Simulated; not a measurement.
**CH7AlO: density, localisation and related maps**

Input file:

```
crystal:
  periodic: [false, false, false]
  atoms:
    - { symbol: Al, position_ang: [-1.526415, 0.063441, -1.99071] }
    - { symbol: H, position_ang: [-0.181988, 0.826445, -1.862514] }
    - { symbol: H, position_ang: [-1.573891, -1.391192, -2.656165] }
    - { symbol: H, position_ang: [-2.873999, 0.751996, -1.454325] }
    - { symbol: H, position_ang: [0.74298, 0.280715, -0.257744] }
    - { symbol: O, position_ang: [0.434351, -0.314848, 0.450777] }
    - { symbol: C, position_ang: [1.111855, -0.091352, 1.670971] }
    - { symbol: H, position_ang: [0.455188, -0.458697, 2.490111] }
    - { symbol: H, position_ang: [1.332802, 0.986995, 1.872534] }
    - { symbol: H, position_ang: [2.079218, -0.653505, 1.737066] }
magnetization:
  spin_polarized: true
basis:
  gaussian: { orbitals: def2-SVP }
hamiltonian:
  xc: pbe
  dispersion: d4
relax:
  f_tol: 0.03
  max_steps: 50
output:
  orbitals: {}
```

Launched as:

```sh
dft run input.yaml --threads 2 --pin off --max-ram 3072MiB --backend cpu --events-out ev --progress --plain --runs-dir out
```

The fields are those of the run's last geometry, not of the input's.

The calculation used UKS PBE-D4/def2-SVP.

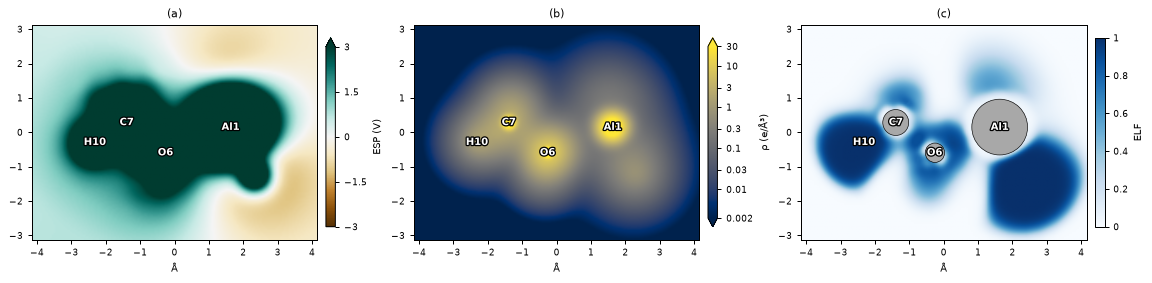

Figure 1. (a) electrostatic potential; (b) electron density; (c) ELF on the plane of atoms Al1, O6 and C7. Grey discs cover the atomic cores in the ELF map.

> What does the map show?

Atoms in the plane: Al, O, C and H.
C–O (1.44 Å): the density is about 1.9 e/Å³ at the midpoint, with its minimum of 1.6 e/Å³ about 0.5 Å from C; the ELF peaks at about 0.90 between the atoms (a polar covalent bond).
Al–O (2.03 Å): ρ is about 0.39 e/Å³ halfway; the ELF peaks at about 0.90 in the valence shell of O, 0.6 Å from its nucleus, and is about 0.45 at the midpoint.
C–H (1.11 Å): ρ at the midpoint is about 2 e/Å³; the ELF climbs to about 1 towards the hydrogen, as it does in any bond to H (an ordinary covalent bond to hydrogen).
In this plane, outside the dense part of the molecule, the potential is most negative (−1.2 V) near H2, which lies off the plane.

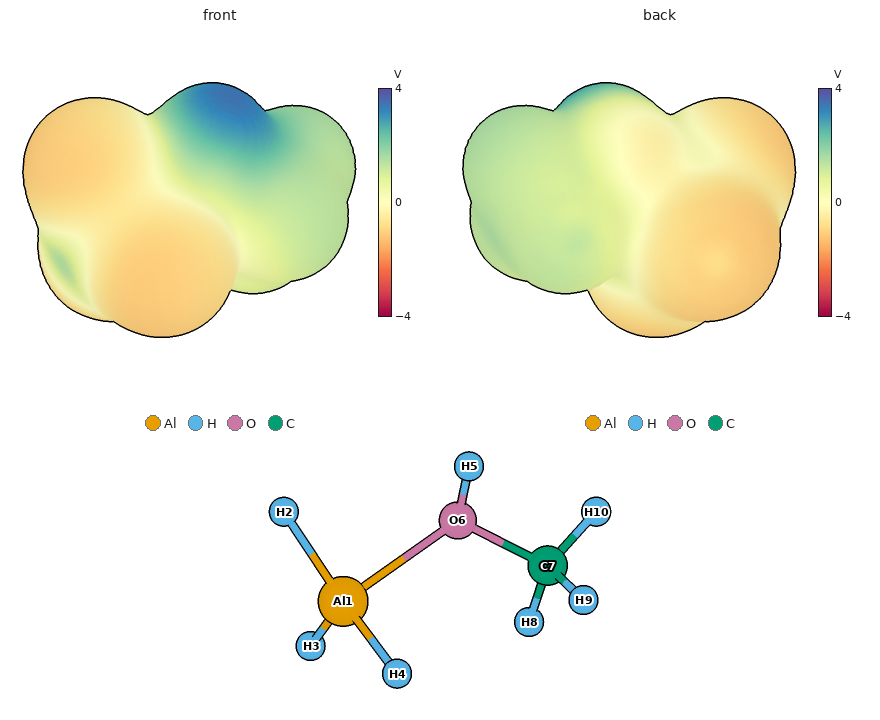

Figure 2. The molecular electrostatic potential painted on the density surface at 0.002 e/bohr³, seen from the front and from behind; red is negative and blue positive. The bare structure is drawn below in the same view.

> Which sites attract a positive test charge, and which a negative one?

A positive charge is drawn to the negative regions and a negative charge to the positive ones. The most negative region (about −1.1 V) lies over H2, H3 and H4, the most positive (about +3.4 V) over H5.

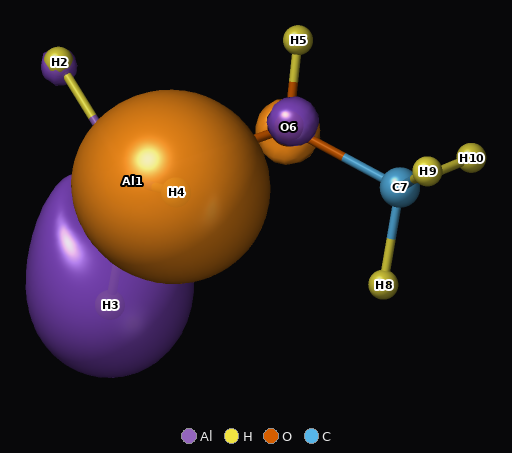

Figure 3. The HOMO at ±0.15 Å⁻³ᐟ² (orange and purple are the two phases), seen at a tilt.

> Describe this orbital and give its energy.

It lies mainly on H4 (about 35 %), Al1 (about 35 %) and H3 (about 20 %). Its energy is −6.10 eV.

Time and hardware: the PBE-D4/def2-SVP relaxation behind this (10 atoms in its input) took 24 s of wall time on 2 threads of Intel Xeon Platinum 8581C (Emerald Rapids), with a peak memory of 0.17 GiB. The host was shared, so the time is rough. The program was a development build.
